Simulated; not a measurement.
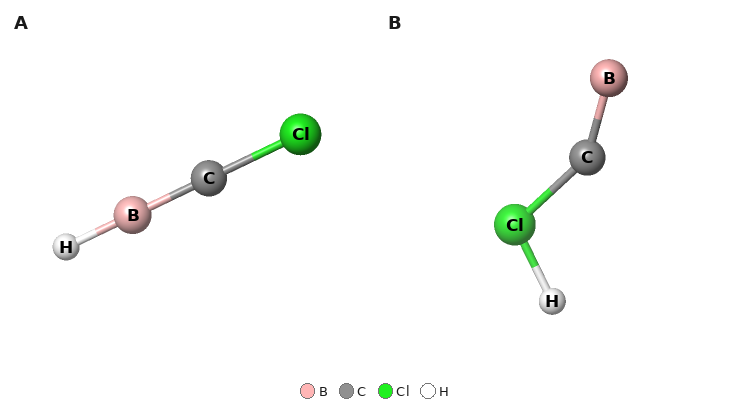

2 stationary structures of one formula. The species is neutral and a spin doublet. Geometries: PBE0-D4/def2-TZVP. Electronic energies: UHF-CCSD(T) (frozen core)/def2-TZVPP, without zero-point energy. No frequency run is at hand to confirm each as a minimum.

**Which is lowest in energy, and by how much?**

A is lowest (C∞v); B lies 97.6 kcal/mol above it.

Give E(B) − E(A) in kcal/mol at these levels too: ωB97M-V/def2-TZVPP; r2SCAN-D4/def2-TZVPP; B3LYP-D4/def2-TZVPP; PBE0-D4/def2-TZVP; PBE0-D4/def2-TZVPP; PBE-D4/def2-TZVPP; UHF-CCSD(T) (frozen core)/def2-TZVPP.

```json
{"level": "ωB97M-V/def2-TZVPP", "E(B) − E(A) (kcal/mol)": "+101.3"}
{"level": "r2SCAN-D4/def2-TZVPP", "E(B) − E(A) (kcal/mol)": "+95.2"}
{"level": "B3LYP-D4/def2-TZVPP", "E(B) − E(A) (kcal/mol)": "+100.0"}
{"level": "PBE0-D4/def2-TZVP", "E(B) − E(A) (kcal/mol)": "+97.3"}
{"level": "PBE0-D4/def2-TZVPP", "E(B) − E(A) (kcal/mol)": "+96.8"}
{"level": "PBE-D4/def2-TZVPP", "E(B) − E(A) (kcal/mol)": "+93.7"}
{"level": "UHF-CCSD(T) (frozen core)/def2-TZVPP", "E(B) − E(A) (kcal/mol)": "+97.6"}
```

The determinant isn't a pure spin state (⟨S²⟩ up to 1.00).

Time and hardware: 14 timed runs behind this (inputs of 4 atoms) took 1.9 s to 2.7 min of wall time each (median 30 s), on 2 threads of Intel Xeon Platinum 8488C. Among them: B3LYP-D4/def2-TZVPP (2 runs), 2.4 to 30 s each; PBE0-D4/def2-TZVP (2 runs), 37 s to 2.7 min each. This isn't a like-for-like benchmark. The hosts were shared, so the times are rough. The program was a development build.
